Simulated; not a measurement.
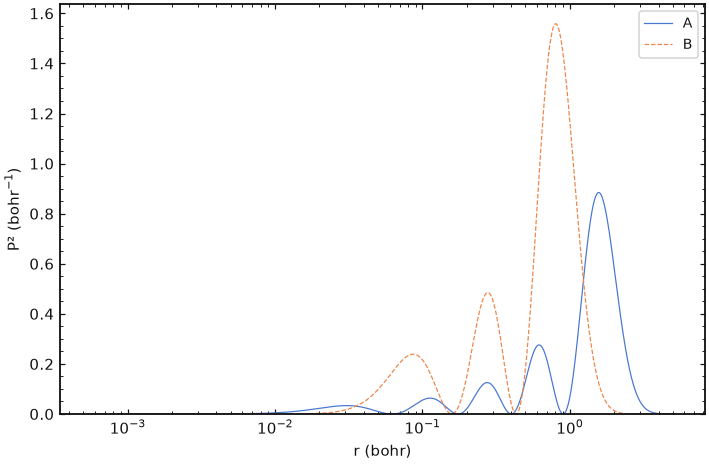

U⁶⁺ (Z = 92, 86 electrons); electrons: [Rn]. All numbers are computed, not measured: Dirac Kohn-Sham, exchange-only PBE, spin-unpolarised, spherical densities, finite nucleus (the in-house radial solver).

The plot shows the radial probability densities P² (large components) of 6p3/2 and 5d5/2.

Question: Which curve belongs to which orbital?

Answer: A is 6p3/2; B is 5d5/2. 5d5/2: outer maximum at 0.803 bohr, ⟨r⟩ = 0.882 bohr, 2 nodes, eigenvalue −166.9 eV; 6p3/2: outer maximum at 1.57 bohr, ⟨r⟩ = 1.68 bohr, 4 nodes, eigenvalue −81.6 eV.

Run time: the run behind this needed 0.17 s (wall time) on one thread (processor not recorded).
